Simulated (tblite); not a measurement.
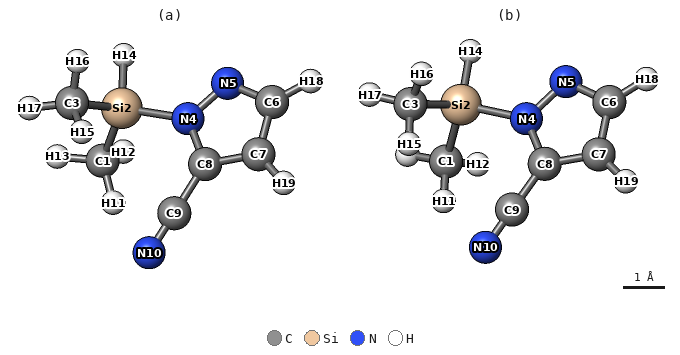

The structure of C6H9N3Si before (left) and after (right) a relaxation, at one scale.

The picture is a ball-and-stick view, seen at a tilt.

All numbers below come from GFN2-xTB geometry optimisation, gas phase (tblite 0.8.0). 

What changed between the two?

H12 moves most after the best rigid fit: 0.52 Å. Largest moves by element: H 0.52 Å, N 0.16 Å, C 0.14 Å, Si 0.09 Å. Near-neighbour distances that change, for instance: C1–Si2 1.835 → 1.898 Å, C1–H13 1.140 → 1.085 Å, C8–C9 1.439 → 1.397 Å, C1–H12 1.125 → 1.087 Å. Among the angles between lasting bonds that change: C1–Si2–N4 114.0° → 106.8°, N5–C6–H18 127.3° → 120.5°, C1–Si2–H14 108.1° → 114.5°. Among other motions, torsion angles change about Si2–C3 by about 20°. The energy falls by 48.9 kJ/mol in 81 geometry steps.

Time and hardware: the GFN2-xTB geometry optimisation behind this (19 atoms in its input) needed 0.74 s (wall time) on one thread of Intel Xeon Platinum 8488C, with a peak memory of 0.18 GiB. The host was shared with other jobs, which can slow a run.
